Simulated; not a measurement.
# How does a perpendicular field change the gap of a stack? 1T-CaBr2 bilayer, AA; honeycomb SiC 5 layers, AA'; and others

A field along the normal shifts the electron levels of the layers of a stack against each other, which can narrow the gap. How much does it do so in these stacks?

Set-up. Plane waves with PAW datasets (the program's set soft_2), functional as listed. Cell and atoms are relaxed without field and then held; the field is the one outside the slab, along the direction from the lower to the upper layer, with a dipole correction. It raises electron energies on the upper side; 18 Å of vacuum. The vacuum step is the upper level less the lower, without field. Each gap is the smaller of those found on the symmetry path and on the k-mesh.

What came out:

```tsv
stack	functional	outer atoms apart (Å)	vacuum step (eV)	gap, no field (eV)	largest field (V/Å)	gap there (eV)	mean slope (eV per V/Å)
1T-CaBr2 bilayer, AA	PBE-D3(BJ)	9.4	0.00	4.73	0.3	4.30	−1.42
H-type TiBr2 bilayer, 3R (AB)	PBE-D3(BJ)	10.0	−0.03	0.69	0.35	0.37	−0.91
In2S2 3 layers, AB	PBE-D3(BJ)	21.3	0.00	1.14	0.3	0.90	−0.81
antimonene bilayer, AA'	PBE-D3(BJ)	7.3	0.00	0.88	0.3	0.73	−0.51
1T-ZrSSe bilayer, AA	PBE-D3(BJ)	9.0	−0.03	0.53	0.3	0.41	−0.41
Zr2CO2 MXene bilayer, AA	LDA	10.4	0.00	0.81	0.3	0.71	−0.36
honeycomb SiC 5 layers, AA'	PBE-D3(BJ)	9.8	0.00	1.03	0.3	1.01	−0.06
```

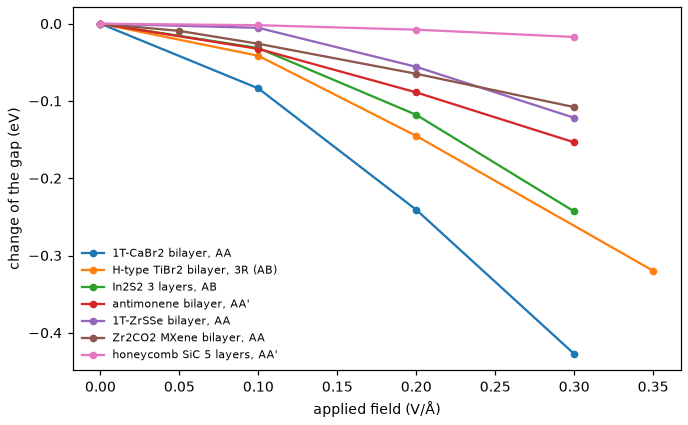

Change of the gap against field.

**Reading.** The mean slope runs from −1.42 (1T-CaBr2 bilayer, AA) to −0.06 eV per V/Å (honeycomb SiC 5 layers, AA'). The gap changes by under 0.02 eV in 1 of 7. Unscreened, electron energies at the outer atoms would part by the field times their distance, 9.4 eV per V/Å for 1T-CaBr2 bilayer, AA; its mean slope is 15 % of that, as the stack screens the field and band edges need not sit on the outer layers.

What the numbers leave out: The change need not be linear, and the largest fields differ between rows. Functionals are mixed. Spin-orbit coupling is left out; slopes are formed before rounding. Magnetic stacks, RPBE runs, gaps under 0.3 eV, affinities under 2.5 eV (where a strong field can spill charge into the vacuum) and elements from Hg on are not in this series. The table is a selection: not every member that was run is listed.

Measured cost of this study's runs, whether or not they are used above (cutoff 420 eV), on shared hosts:

| run | level | formula | atoms | k-mesh | hardware | runs | wall time |
| --- | --- | --- | --- | --- | --- | --- | --- |
| cell relaxation | PBE-D3(BJ) | CaBr2; InS | 6 to 12 | 12×12×1 | 4 threads of Intel Xeon at 2.50GHz (Skylake/Cascade Lake) | 2 | 2.6 to 8.8 min each |
| SCF, bands and DOS | PBE-D3(BJ) | CaBr2; InS | 6 to 12 | 12×12×1 | 4 threads of Intel Xeon at 2.50GHz (Skylake/Cascade Lake) | 2 | 28 to 85 s each |
| SCF and bands | PBE-D3(BJ) | CaBr2; InS | 6 to 12 | 12×12×1 | 4 threads of Intel Xeon at 2.50GHz (Skylake/Cascade Lake) | 8 | 28 to 92 s each |
| cell relaxation | PBE-D3(BJ) | TiBr2 | 6 | 12×12×1 | 4 threads of Intel Xeon Platinum 8259CL at 2.50GHz (Skylake/Cascade Lake) | 1 | 92 s |
| SCF, bands and DOS | PBE-D3(BJ) | TiBr2 | 6 | 18×18×1 | 4 threads of Intel Xeon Platinum 8259CL at 2.50GHz (Skylake/Cascade Lake) | 2 | 36 to 38 s each |
| SCF and bands | PBE-D3(BJ) | TiBr2 | 6 | 18×18×1 | 4 threads of Intel Xeon Platinum 8259CL at 2.50GHz (Skylake/Cascade Lake) | 4 | 17 to 21 s each |
| SCF and bands | PBE, spin-orbit | TiBr2 | 6 | 12×12×1 | 4 threads of Intel Xeon Platinum 8259CL at 2.50GHz (Skylake/Cascade Lake) | 2 | 54 to 69 s each |
| cell relaxation | PBE-D3(BJ) | Sb | 4 | 12×12×1 | 2 threads of Arm Neoverse N1 | 1 | 4.8 min |
| SCF, bands and DOS | PBE-D3(BJ) | Sb | 4 | 12×12×1 | 2 threads of Arm Neoverse N1 | 1 | 47 s |
| SCF and bands | PBE-D3(BJ) | Sb | 4 | 12×12×1 | 2 threads of Arm Neoverse N1 | 4 | 47 to 49 s each |
| cell relaxation | PBE-D3(BJ) | ZrSeS | 6 | 12×12×1 | 2 threads of Intel Xeon at 2.50GHz (Skylake/Cascade Lake) | 1 | 8.1 min |
| SCF, bands and DOS | PBE-D3(BJ) | ZrSeS | 6 | 12×12×1 | 2 threads of Intel Xeon at 2.50GHz (Skylake/Cascade Lake) | 1 | 53 s |
| SCF and bands | PBE-D3(BJ) | ZrSeS | 6 | 12×12×1 | 2 threads of Intel Xeon at 2.50GHz (Skylake/Cascade Lake) | 4 | 56 to 60 s each |
| cell relaxation | LDA | Zr2CO2 | 10 | 12×12×1 | 4 threads of AMD EPYC 9R14 (Zen 4) | 1 | 2 min |
| SCF, bands and DOS | LDA | Zr2CO2 | 10 | 18×18×1 | 4 threads of AMD EPYC 9R14 (Zen 4) | 2 | 32 to 33 s each |
| SCF and bands | LDA | Zr2CO2 | 10 | 18×18×1 | 4 threads of AMD EPYC 9R14 (Zen 4) | 4 | 18 to 19 s each |
| SCF and bands | PBE, spin-orbit | Zr2CO2 | 10 | 12×12×1 | 4 threads of AMD EPYC 9R14 (Zen 4) | 2 | 73 to 93 s each |
| cell relaxation | PBE-D3(BJ) | SiC | 10 | 12×12×1 | 2 threads of Arm Neoverse V2 | 1 | 5.4 min |
| SCF, bands and DOS | PBE-D3(BJ) | SiC | 10 | 18×18×1 | 2 threads of Arm Neoverse V2 | 1 | 25 s |
| SCF and bands | PBE-D3(BJ) | SiC | 10 | 18×18×1 | 2 threads of Arm Neoverse V2 | 4 | 28 to 30 s each |

[Logs are printed without paths, hosts, clocks, repeated set-up lines and the standing remarks that a program may print on its own settings, such as how far it seeks lower states.]
